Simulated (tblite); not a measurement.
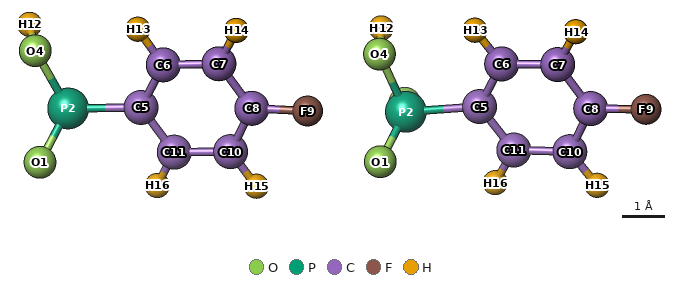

Two geometries of C$_{6}$H$_{5}$FO$_{3}$P (charge −1), drawn at one scale. One is the start of a relaxation, the other its converged end. Style: ball-and-stick. Shown at a tilt.

All numbers below come from GFN2-xTB geometry optimisation, gas phase in tblite 0.8.0. 

Which of the two is the end point?

The right one is the relaxed one. Over 53 geometry steps the energy falls by 1.472 eV. An H atom moves most after the best rigid fit: 0.29 Å. Largest moves by element: H 0.29 Å, O 0.16 Å, P 0.15 Å, F 0.06 Å, C 0.05 Å. Some distances before and after: O–P 1.731 → 1.493 Å, C–P 1.801 → 1.853 Å, H–O 1.004 → 0.955 Å, O–P 1.705 → 1.664 Å. Bond angles that change, for instance: O–P–O 105.5° → 121.8°, O–P–C 109.9° → 100.1°, P–O–H 106.7° → 102.1°. The run took 0.33 s on 1 thread of Arm Neoverse V2, with other jobs on the host.
